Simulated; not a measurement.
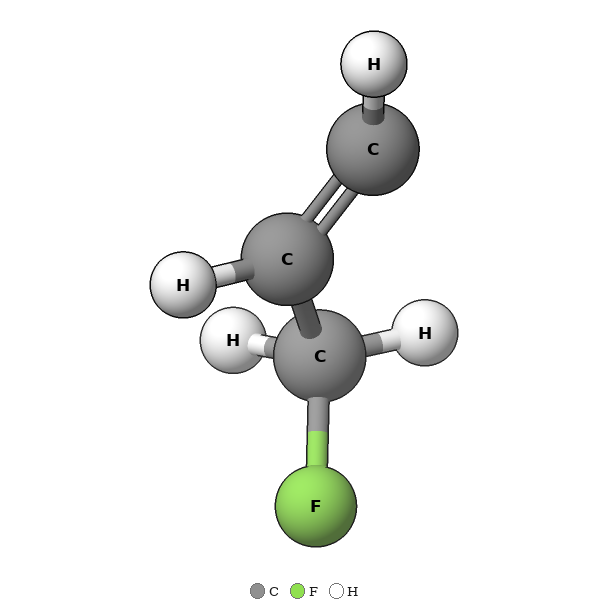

Charge 0, doublet. Geometry: relaxed with PBE0-D4/def2-TZVP with one coordinate held away from its value at the minimum. Properties computed with UKS PBE0-D4/def2-TZVP.

Question: What is the dispersion correction?

Answer: −8.4 kJ/mol.

Question: Estimate the dipole moment.

Answer: 1.76 D.

Question: Estimate the ⟨S²⟩ of the determinant.

Answer: 0.764.

Cost: the run behind this (8 atoms in its input) took 5.5 s of wall time on 4 threads (processor not recorded). The program was a development build.
